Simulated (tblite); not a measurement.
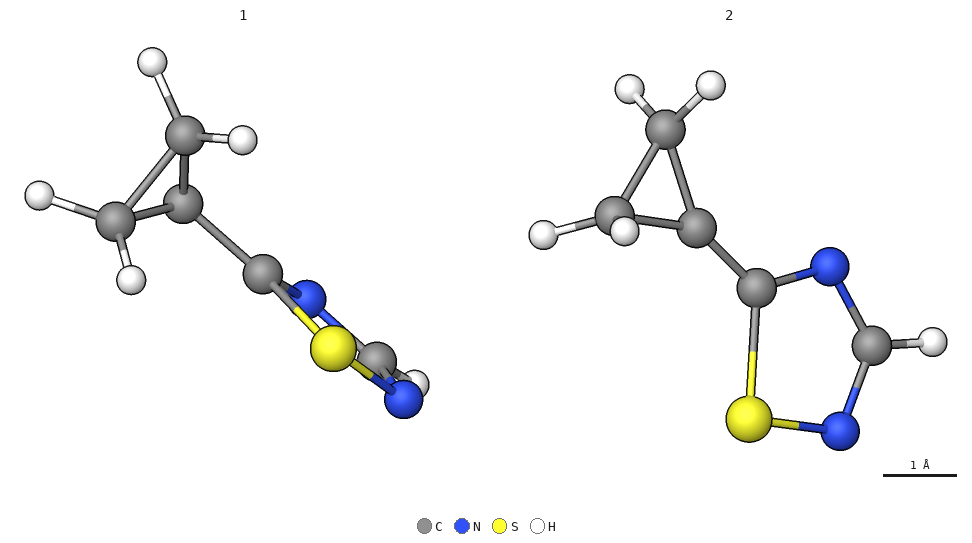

Two geometries of C5H5N2S (multiplicity 2), drawn at one scale. One is the start of a relaxation, the other its converged end. Style: ball-and-stick. Shown from a free direction.

Theory: GFN2-xTB geometry optimisation, gas phase (tblite). 

> Which geometry has the lower energy?

Structure 2 is the relaxed one. The energy falls by 1.627 eV in 74 geometry steps. The atom that moves furthest after the best rigid fit is the S atom (1.64 Å). Largest moves by element: S 1.64 Å, N 1.08 Å, H 1.00 Å, C 0.83 Å. Near-neighbour distances that change, for instance: C–C 1.486 → 1.338 Å, C–C 1.524 → 1.458 Å, C–S 1.885 → 1.825 Å, N–S 1.676 → 1.618 Å. Among the angles between lasting bonds that change: C–C–C 116.7° → 148.1°, C–C–C 119.9° → 149.4°, C–N–C 120.1° → 110.6°. The run took 0.36 s on 1 thread of Arm Neoverse V2, with other jobs on the host.
